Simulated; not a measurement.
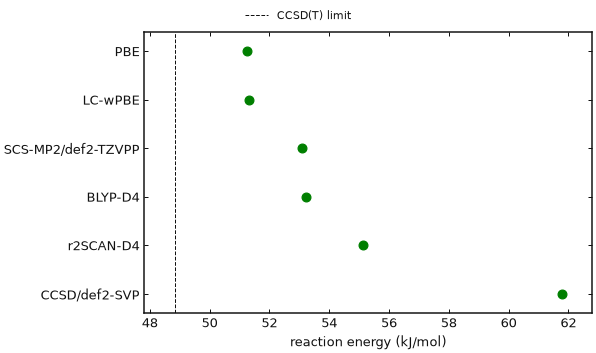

Electronic reaction energy of C₂H₇BFN (CN(C)BF) + NH₃ (N) → C₂H₉BN₂ (CN(C)BN) + HF (F) (SMILES in brackets) at several levels (functionals in def2-TZVPP unless a basis is named), isolated molecules at PBE0-D4 triple-zeta geometries, minima by their frequencies, no zero-point or thermal terms. The line is frozen-core CCSD(T) at the basis limit (MP2 extrapolated from triple and quadruple zeta, plus CCSD(T) less MP2 in a smaller set). No dispersion term is added to PBE and LC-wPBE. The distance of SCS-MP2/def2-TZVPP and CCSD/def2-SVP to the limit includes basis error.

Q: Which level comes closest to the line (CCSD(T) limit), and which misses most?

A: Closest PBE (51.3 kJ/mol) and LC-wPBE (51.3 kJ/mol), against 48.8 kJ/mol; farthest CCSD/def2-SVP (61.8 kJ/mol).

Q: Give the values.

A:
| level | kJ/mol | less CCSD(T) limit |
| --- | --- | --- |
| PBE | 51.3 | 2.4 |
| LC-wPBE | 51.3 | 2.5 |
| SCS-MP2/def2-TZVPP | 53.1 | 4.2 |
| BLYP-D4 | 53.2 | 4.4 |
| r2SCAN-D4 | 55.1 | 6.3 |
| CCSD/def2-SVP | 61.8 | 12.9 |
| CCSD(T) limit | 48.8 | 0.0 |

Note: one conformer of each flexible molecule.
